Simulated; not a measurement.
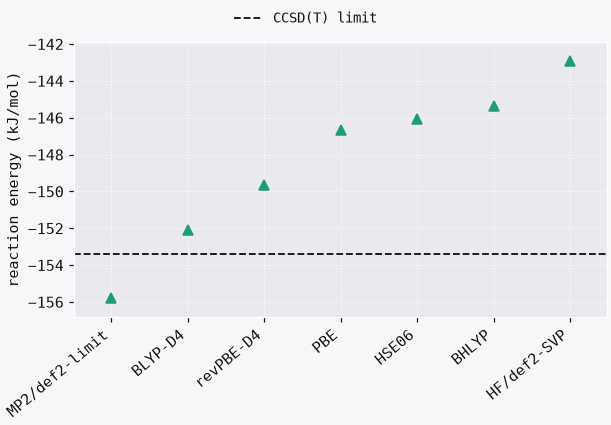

Electronic reaction energy of CH₄BCl (BCCl) + CH₉NSi₂ (CN[SiH2][SiH3]) → CH₁₀BNSi₂ (BN(C)[SiH2][SiH3]) + CH₃Cl (CCl) (SMILES in brackets) at several levels (functionals in def2-TZVPP unless a basis is named), isolated molecules at PBE0-D4 triple-zeta geometries, minima by their frequencies, no zero-point or thermal terms. The line is frozen-core CCSD(T) at the basis limit (MP2 extrapolated from triple and quadruple zeta, plus CCSD(T) less MP2 in a smaller set). No dispersion term is added to PBE, HSE06 and BHLYP. The distance of HF/def2-SVP to the limit includes basis error.

### What range do the values span, the line included?

From −155.8 kJ/mol (MP2/def2-limit) to −142.9 kJ/mol (HF/def2-SVP).

### Which level comes closest to the line (CCSD(T) limit), and which misses most?

Closest BLYP-D4 (−152.1 kJ/mol), against −153.4 kJ/mol; farthest HF/def2-SVP (−142.9 kJ/mol).

Note: one conformer of each flexible molecule.
